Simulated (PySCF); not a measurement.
Consider C5H10OSi.

```yaml
atoms:
  - { symbol: C, position_ang: [2.5193, -0.0438, -0.8642] }
  - { symbol: O, position_ang: [1.5265, -0.8107, -0.2649] }
  - { symbol: C, position_ang: [0.5662, -0.0385, 0.4186] }
  - { symbol: C, position_ang: [-0.3350, -0.9455, 1.2087] }
  - { symbol: C, position_ang: [-1.6648, -0.8302, 1.0923] }
  - { symbol: C, position_ang: [-2.2474, 0.1985, 0.1598] }
  - { symbol: Si, position_ang: [-0.7029, 0.8962, -0.6989] }
  - { symbol: H, position_ang: [2.1074, 0.6593, -1.6183] }
  - { symbol: H, position_ang: [3.0859, 0.5567, -0.1234] }
  - { symbol: H, position_ang: [3.2163, -0.7249, -1.3722] }
  - { symbol: H, position_ang: [1.0835, 0.6625, 1.1121] }
  - { symbol: H, position_ang: [0.1295, -1.6879, 1.8664] }
  - { symbol: H, position_ang: [-2.3345, -1.4750, 1.6730] }
  - { symbol: H, position_ang: [-2.9811, -0.2489, -0.5313] }
  - { symbol: H, position_ang: [-2.7904, 0.9833, 0.7151] }
  - { symbol: H, position_ang: [-0.5838, 0.4708, -2.1267] }
  - { symbol: H, position_ang: [-0.6132, 2.3879, -0.6289] }
```

Geometry: PBE0-D3(BJ)/def2-SVP.

These are results of PBE0/pcSseg-1, SCF density, gas phase, non-relativistic in PySCF, not measurements.

### What can the converged electron density and electron localisation function tell about the bonding?

C–C (1.34 Å): ρ at the midpoint is about 2.3 e/Å³; the ELF peaks at about 0.95 between the atoms; a short, multiple covalent bond.
C–Si (1.90 Å): the density is about 0.92 e/Å³ at the midpoint; the ELF peaks at about 0.95 between the atoms; localised, covalent bonding.
C–H (1.10 Å): the density is about 2 e/Å³ at the midpoint; the ELF climbs to about 1 towards the hydrogen, as it does in any bond to H: an ordinary covalent bond to hydrogen.
C–C (1.50 Å): ρ at the midpoint is about 1.7 e/Å³; the ELF peaks at about 0.95 between the atoms; a shared electron pair.

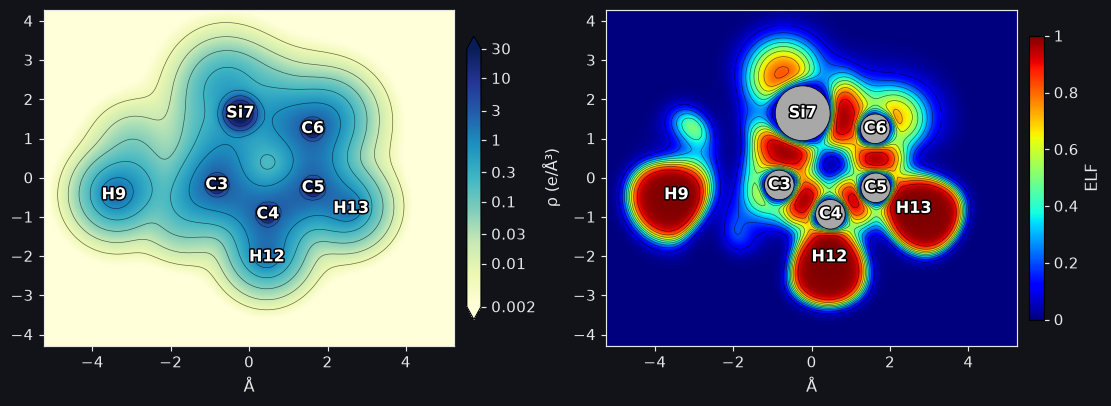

Computed electron density and electron localisation function on the plane of atoms C4, C5 and H13, in this order. Grey discs cover the atomic cores in the ELF map. 

Time and hardware: the PBE0/pcSseg-1 NMR shielding run behind this (17 atoms in its input) needed 27 s of wall time on one thread of Arm Neoverse V2, with a peak memory of 0.99 GiB. The host was shared, so the time is rough.
